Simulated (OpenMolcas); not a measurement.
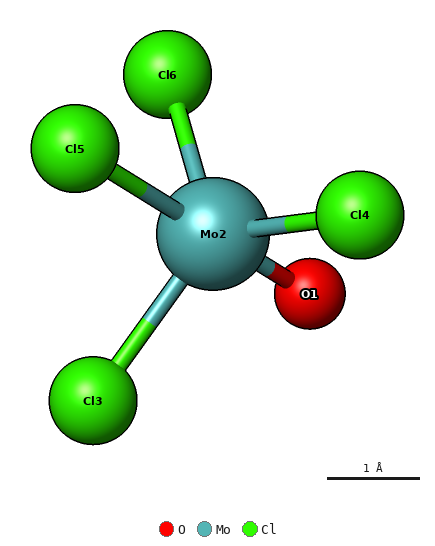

Figure 1. The input geometry (ball-and-stick view, seen at a tilt; atoms are numbered from 1 in the order of the input). Sticks mark near contacts. Bond lengths as drawn: Cl–Mo 2.23 to 2.37 Å and Mo–O 1.67 Å.

MoCl4O: single-point calculation (part 1 of 3)

MoCl4O, computed with CASSCF/ANO-R1, sfX2C (OpenMolcas 26.06).

The geometry comes from this level: PBE0-D4/def2-TZVP.

The input
```
&GATEWAY
  COORD=mol.xyz
  BASIS=ANO-R0
  GROUP=NoSym

&SEWARD

&RASSCF
  FILEORB=$CurrDir/step1.LocOrb
  ALTER=2
  1 47 59
  1 60 62
  SPIN=1
  NACTEL=2 0 0
  INACTIVE=58
  RAS2=2
  ORBLISTING=Nothing
>>> COPY $Project.RunFile RUNFIL1
>>> COPY $Project.RasOrb INPORB

&GATEWAY
  COORD=mol.xyz
  BASIS=ANO-R1
  GROUP=NoSym
  RICD

&SEWARD
>>> COPY $Project.RunFile RUNFIL2

&EXPBAS

&RASSCF
  FILEORB=$Project.ExpOrb
  SPIN=1
  NACTEL=2 0 0
  INACTIVE=58
  RAS2=2
  ORBLISTING=Nothing
```

File mol.xyz
```
6

O     -0.647300    -1.552840     0.739910
Mo    -0.060260    -0.144860     0.068810
Cl     2.064980    -0.754570     0.382320
Cl    -1.047850    -0.541190    -1.894310
Cl     0.775250     1.861870    -0.884910
Cl    -1.084830     1.131590     1.588170
```

Machine: 1 thread of Intel Xeon @ 2.90GHz (Ice Lake), 64 GiB of memory available, shared host.

Run as:
```bash
export MOLCAS_MEM=1860
pymolcas step2.inp > step2.log
```

Log
```
--- Start Module: gateway ---

                                              &GATEWAY

                       available to each process: 1.9 GB of memory, 1 thread

++    Symmetry information:
      ---------------------

                    Character Table for C1

                             E
                    a        1  x, y, xy, Rz, z, xz, Ry, yz, Rx, I
--

++    Basis set information:
      ----------------------

      Basis set label: O.ANO-R...2S1P.

      Electronic valence basis set:
      ------------------
      Associated Effective Charge   8.000000 au
      Associated Actual Charge      8.000000 au
      Nuclear Model: Finite nucleus - Gaussian distribution
        Gaussian exponent, Xi/bohr**(-2):  5.86314E+08

      Shell  nPrim  nBasis  Cartesian Spherical Contaminant
         s      13       2        X
         p       8       1        X

      Basis set label: MO.ANO-R...5S3P2D.

      Electronic valence basis set:
      ------------------
      Associated Effective Charge  42.000000 au
      Associated Actual Charge     42.000000 au
      Nuclear Model: Finite nucleus - Gaussian distribution
        Gaussian exponent, Xi/bohr**(-2):  2.14585E+08

      Shell  nPrim  nBasis  Cartesian Spherical Contaminant
         s      23       5        X
         p      16       3        X
         d      12       2                 X

      Basis set label: CL.ANO-R...3S2P.

      Electronic valence basis set:
      ------------------
      Associated Effective Charge  17.000000 au
      Associated Actual Charge     17.000000 au
      Nuclear Model: Finite nucleus - Gaussian distribution
        Gaussian exponent, Xi/bohr**(-2):  3.84638E+08

      Shell  nPrim  nBasis  Cartesian Spherical Contaminant
         s      17       3        X
         p      11       2        X
--

++    Molecular structure info:
      -------------------------

                    ************************************************
                    **** Cartesian Coordinates / bohr, angstrom ****
                    ************************************************

     Center  Label                x              y              z                     x              y              z
        1      O1              -1.223220      -2.934442       1.398227             -0.647300      -1.552840       0.739910
        2      MO2             -0.113875      -0.273746       0.130032             -0.060260      -0.144860       0.068810
        3      CL3              3.902247      -1.425931       0.722480              2.064980      -0.754570       0.382320
        4      CL4             -1.980150      -1.022701      -3.579727             -1.047850      -0.541190      -1.894310
        5      CL5              1.465010       3.518424      -1.672238              0.775250       1.861870      -0.884910
        6      CL6             -2.050032       2.138395       3.001206             -1.084830       1.131590       1.588170

                    ***************************************
                    *    InterNuclear Distances / bohr    *
                    ***************************************

               1 O1            2 MO2           3 CL3           4 CL4           5 CL5           6 CL6
    1 O1       0.000000
    2 MO2      3.149329        0.000000
    3 CL3      5.385411        4.219924        0.000000
    4 CL4      5.385882        4.219743        7.298915        0.000000
    5 CL5      7.635039        4.485712        6.010112        6.010779        0.000000
    6 CL6      5.383943        4.220281        7.302508        7.301102        6.008417        0.000000

                    *******************************************
                    *    InterNuclear Distances / angstrom    *
                    *******************************************

               1 O1            2 MO2           3 CL3           4 CL4           5 CL5           6 CL6
    1 O1       0.000000
    2 MO2      1.666553        0.000000
    3 CL3      2.849837        2.233088        0.000000
    4 CL4      2.850086        2.232992        3.862420        0.000000
    5 CL5      4.040289        2.373736        3.180414        3.180767        0.000000
    6 CL6      2.849060        2.233276        3.864321        3.863577        3.179517        0.000000
--

            Nuclear Potential Energy           1130.04260783 au

--- Stop Module: gateway /rc=_RC_ALL_IS_WELL_ ---

--- Start Module: seward ---

                                              &SEWARD

                       available to each process: 1.9 GB of memory, 1 thread

               SEWARD will generate:
                  Multipole Moment integrals up to order  2
                  Kinetic Energy integrals
                  Nuclear Attraction integrals (finite nuclei - Gaussian type)
                  One-Electron Hamiltonian integrals
                  Velocity integrals
                  Relativistic X2C integrals
                  Orbital angular momentum around (  0.0632   0.1515  -0.0723 )
                  Velocity quadrupole around (  0.0632   0.1515  -0.0723 )
                  Atomic mean-field integrals
                  Two-Electron Repulsion integrals

                   Integrals are discarded if absolute value <: 1.00E-14
                   Integral cutoff threshold is set to       <: 1.00E-16

            Nuclear Potential Energy           1130.04260783 au

      Basis set specifications :
      Symmetry species         a
      Basis functions           65

--- Stop Module: seward /rc=_RC_ALL_IS_WELL_ ---
--- Module seward spent 10 seconds ---

--- Start Module: rasscf ---

                                              &RASSCF

                       available to each process: 1.9 GB of memory, 1 thread

      Header of the ONEINT file:
      --------------------------

      OrdInt status: non-squared

      Cartesian coordinates in angstrom:
      -----------------------------------------------------
      No.  Label        X            Y            Z
      -----------------------------------------------------
       1   O1        -0.64730000  -1.55284000   0.73991000
       2   MO2       -0.06026000  -0.14486000   0.06881000
       3   CL3        2.06498000  -0.75457000   0.38232000
       4   CL4       -1.04785000  -0.54119000  -1.89431000
       5   CL5        0.77525000   1.86187000  -0.88491000
       6   CL6       -1.08483000   1.13159000   1.58817000
      -----------------------------------------------------
      Nuclear repulsion energy = 1130.04260783

++    Wave function specifications:
      -----------------------------

      Number of closed shell electrons         116
      Number of electrons in active shells       2
      Max number of holes in RAS1 space          0
      Max nr of electrons in RAS3 space          0
      Number of inactive orbitals               58
      Number of active orbitals                  2
      Number of secondary orbitals               5
      Spin quantum number                      0.0
      State symmetry                             1
--

++    Orbital specifications:
      -----------------------

      Symmetry species                           1
                                                 a
      Frozen orbitals                            0
      Inactive orbitals                         58
      Active orbitals                            2
      RAS1 orbitals                              0
      RAS2 orbitals                              2
      RAS3 orbitals                              0
      Secondary orbitals                         5
      Deleted orbitals                           0
      Number of basis functions                 65
--

++    CI expansion specifications:
      ----------------------------

      Number of CSFs                             3
      Number of spin combinations                3
      Number of determinants                     4
      Number of root(s) required                 1
      Root chosen for geometry opt.              1
      CI root used                               1

      highest root included in the CI            1
      max. size of the explicit Hamiltonian      3
--

++    Optimization specifications:
      ----------------------------

      RASSCF algorithm: Conventional
      Maximum number of macro iterations       200
      Maximum number of SX iterations          100
      Threshold for RASSCF energy            1.000E-08
      Threshold for max MO rotation          1.000E-01
      Threshold for max BLB element          1.000E-04
      Level shift parameter                  5.000E-01
      Make Quasi-Newton update
--

      The MO-coefficients are taken from the file:
      step1.LocOrb
      Title:Localised orbitals

      Total molecular charge    0.00

      Molecular orbitals exchanged:
        In symmetry  1 :  47  59
        In symmetry  1 :  60  62

      ************************************************************************************************************************
      *                                            Wave function control section                                             *
      ************************************************************************************************************************

                                         RASSCF iterations: Energy and convergence statistics
                                         ----------------------------------------------------

          iter iter root      energy       change     param      element    value   shift minimum  type update hh:mm:ss
 Nr of preliminary CI iterations:   1
      Total energies have been shifted. Add                -5000.00 au
        1   1  101    1  -964.47381508    0.00E+00   2.09E-01*  46  63 1 -4.11E-02*  0.22   0.00    SX    NO    0:00:00
        2   1   11    1  -964.50057259   -2.68E-02* -4.73E-02   45  65 1  1.51E-02*  0.26   0.00    SX    NO    0:00:00
        3   1    9    1  -964.50219481   -1.62E-03* -3.51E-02   46  63 1 -6.06E-02*  0.27   0.00    SX    NO    0:00:00
        4   1    9    1  -964.50656450   -4.37E-03* -1.18E-02   45  65 1  2.27E-02*  0.26   0.00    SX    NO    0:00:00
        5   1    9    1  -964.50601031    5.54E-04* -1.75E-02   46  63 1 -4.52E-02*  0.26   0.28    SX   YES    0:00:00
        6   1    9    1  -964.50730211   -1.29E-03* -6.24E-03   45  65 1  9.45E-03*  0.26   0.96    QN   YES    0:00:00
        7   1    8    1  -964.50748004   -1.78E-04* -2.91E-02   46  63 1 -1.70E-02*  0.26   1.75    QN   YES    0:00:00
        8   1    9    1  -964.50724129    2.39E-04* -1.12E-02   49  62 1  1.10E-02*  0.25   0.43    LS   YES    0:00:00
        9   1    9    1  -964.50761217   -3.71E-04* -6.52E-03   46  63 1 -1.35E-02*  0.25   1.86    QN   YES    0:00:00
       10   1    9    1  -964.50781730   -2.05E-04* -5.50E-03   46  63 1 -9.60E-03*  0.26   1.95    SX   YES    0:00:00
       11   1    8    1  -964.50799366   -1.76E-04*  1.37E-03   45  65 1  2.43E-03*  0.26   0.90    QN   YES    0:00:00
       12   1    8    1  -964.50799172    1.94E-06* -2.16E-03   46  63 1 -5.23E-03*  0.26   0.37    SX   YES    0:00:00
       13   1    8    1  -964.50801382   -2.21E-05* -1.72E-03   45  65 1  8.88E-04*  0.26   1.01    QN   YES    0:00:00
       14   1    8    1  -964.50802164   -7.82E-06* -2.55E-03   46  63 1 -1.60E-03*  0.26   1.17    QN   YES    0:00:00
       15   1    7    1  -964.50802646   -4.81E-06* -9.99E-04   45  65 1 -5.97E-04*  0.25   0.82    QN   YES    0:00:00
       16   1    7    1  -964.50802796   -1.50E-06*  7.36E-04   45  65 1 -1.05E-03*  0.26   1.04    QN   YES    0:00:00
       17   1    7    1  -964.50802922   -1.26E-06*  2.76E-04   46  63 1 -2.56E-04*  0.26   1.00    QN   YES    0:00:00
       18   1    7    1  -964.50802962   -4.06E-07*  1.75E-03   46  63 1 -3.89E-04*  0.26   1.44    QN   YES    0:00:00
       19   1    7    1  -964.50802896    6.65E-07*  6.20E-04   46  63 1  1.10E-03*  0.25   0.49    LS   YES    0:00:00
       20   1    7    1  -964.50802989   -9.34E-07*  9.26E-04   45  65 1 -2.83E-04*  0.26   2.50    LS   YES    0:00:00
       21   1    7    1  -964.50802987    2.92E-08*  5.00E-04   46  63 1 -7.60E-04*  0.26   0.60    QN   YES    0:00:00
       22   1    6    1  -964.50803015   -2.82E-07* -1.22E-04   46  63 1  1.62E-04*  0.26   0.73    QN   YES    0:00:00
       23   1    6    1  -964.50803015    2.72E-10   7.52E-05   46  63 1 -1.83E-04*  0.26   0.40    SX   YES    0:00:00
       24   1    5    1  -964.50803018   -3.00E-08*  1.94E-05   45  65 1  2.44E-05   0.26   0.91    QN   YES    0:00:00
       25   1    5    1  -964.50803018   -3.82E-10   4.63E-05   46  63 1 -6.20E-05   0.26   0.48    QN   YES    0:00:00
      Convergence after 25 iterations
       26   1    5    1  -964.50803018   -2.75E-09   4.63E-05   46  63 1 -4.02E-05   0.26   0.48    QN   YES    0:00:00

      ************************************************************************************************************************
                                                      Wave function printout:
                       occupation of active orbitals, and spin coupling of open shells (u,d: Spin up or down)
      ************************************************************************************************************************

      Note: transformation to natural orbitals
      has been made, which may change the order of the CSFs.

      printout of CI-coefficients larger than  0.05 for root  1
      energy=   -5964.508030
      conf/sym  11     Coeff  Weight
             1  20  -0.94730 0.89737
             3  02   0.32036 0.10263

      Natural orbitals and occupation numbers for root  1
      sym 1:   1.794736   0.205264

      ************************************************************************************************************************
      *                                                    Final results                                                     *
      ************************************************************************************************************************

++    Final optimization conditions:
      ------------------------------

      Average CI energy                           -5964.50803018
      RASSCF energy for state  1                  -5964.50803018
      Super-CI energy                                -0.00000000
      RASSCF energy change                           -0.00000000
      Max change in MO coefficients              -3.200E-05
      Max non-diagonal density matrix element     4.629E-05
      Maximum BLB matrix element                 -4.017E-05
      (orbital pair  46,  63 in symmetry   1)
      Norm of electronic gradient            7.527E-05
--

      Final state energy(ies):
      ------------------------

::    RASSCF root number  1 Total energy:  -5964.50803018
      Von Neumann Entropy (Root   1) =  0.47728

      Mulliken population analysis for root number:  1
      -----------------------------------------------

++    Molecular charges:
      ------------------

      Mulliken charges per centre
      ---------------------------

                O1      MO2     CL3     CL4     CL5     CL6
      Total    8.1013 40.7625 17.2246 17.2182 17.4666 17.2268

      N-E     -0.1013  1.2375 -0.2246 -0.2182 -0.4666 -0.2268

      Total electronic charge=  118.000000

      Total            charge=   -0.000000
--

      Expectation values of various properties for root number:  1
      -----------------------------------------------------------

++    Molecular properties:
      ---------------------

      Charge (e):
                      =   -0.0000
      Dipole Moment (debye):
      Origin of the operator (angstrom)=    0.0335    0.0802   -0.0383
                   X= -1.6656E+00               Y= -3.9764E+00               Z=  1.7876E+00           Total=  4.6671E+00
      Quadrupole Moment (debye*angstrom):
      Origin of the operator (angstrom)=    0.0335    0.0802   -0.0383
                  XX= -8.0551E+01              XY= -1.5690E+00              XZ=  9.3574E-01              YY= -8.3844E+01
                  YZ=  1.8841E+00              ZZ= -8.0632E+01
      In traceless form (debye*angstrom)
                  XX=  1.6866E+00              XY= -2.3535E+00              XZ=  1.4036E+00              YY= -3.2518E+00
                  YZ=  2.8262E+00              ZZ=  1.5652E+00
--

      LoProp population analysis for root number:  1
      -----------------------------------------------

++    LoProp analysis:
      ----------------

++    Static properties:
      ------------------

      LoProp Charges per center

                   O1       MO2      CL3      CL4      CL5      CL6
      Nuclear      8.0000  42.0000  17.0000  17.0000  17.0000  17.0000
      Electronic  -8.0352 -41.0388 -17.1686 -17.1615 -17.4248 -17.1710

      Total       -0.0352   0.9612  -0.1686  -0.1615  -0.4248  -0.1710
--

      Natural Bond Order analysis for root number:  1
```

Time and hardware: the OpenMolcas run behind this (6 atoms in its input) took 50 s of wall time on one thread of Intel Xeon Platinum 8375C (Ice Lake). The machine was shared with other jobs, which can slow a run.
